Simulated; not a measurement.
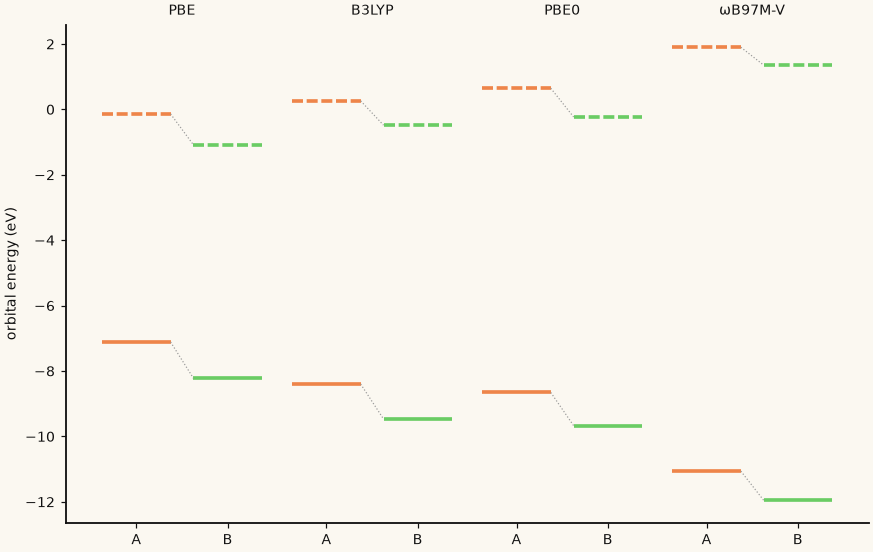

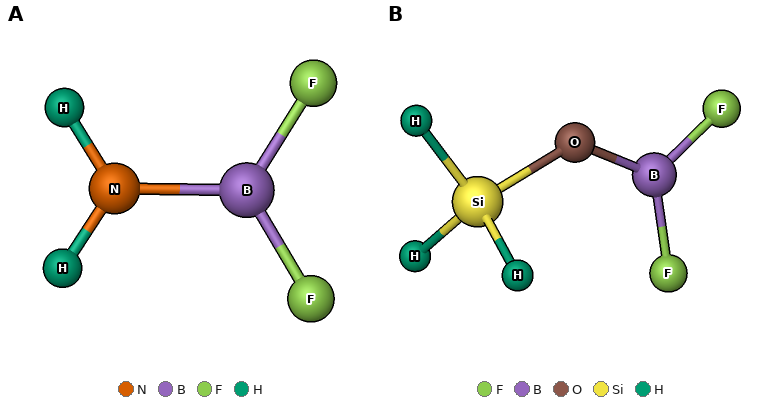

One change: A, BNH₂F₂ (SMILES NB(F)F), becomes B, BSiH₃OF₂ (SMILES FB(F)O[SiH3]). NH₂ on B is replaced by SiH₃O (bound through O). HOMO (solid) and LUMO (dashed) computed in def2-TZVPP at PBE0-D4/def2-TZVP geometries, both minima by their frequencies, gas phase. Empty levels above zero depend strongly on the basis.

Question: What does the change do to HOMO and LUMO?

Answer: PBE: the HOMO falls by 1.11 eV, the LUMO falls by 0.94 eV, and the separation goes from 6.97 to 7.14 eV. B3LYP: the HOMO falls by 1.07 eV, the LUMO falls by 0.74 eV, and the separation goes from 8.66 to 8.98 eV. PBE0: the HOMO falls by 1.01 eV, the LUMO falls by 0.88 eV, and the separation goes from 9.30 to 9.44 eV. ωB97M-V: the HOMO falls by 0.89 eV, the LUMO falls by 0.55 eV, and the separation goes from 12.96 to 13.31 eV.

Question: Do the functionals agree on the effect?

Answer: They agree on the direction for both levels; the HOMO shift lies between −1.11 and −0.89 eV and the LUMO shift between −0.94 and −0.55 eV, while the separations themselves differ by up to 6.2 eV between functionals.

Note: one conformer of each flexible molecule.
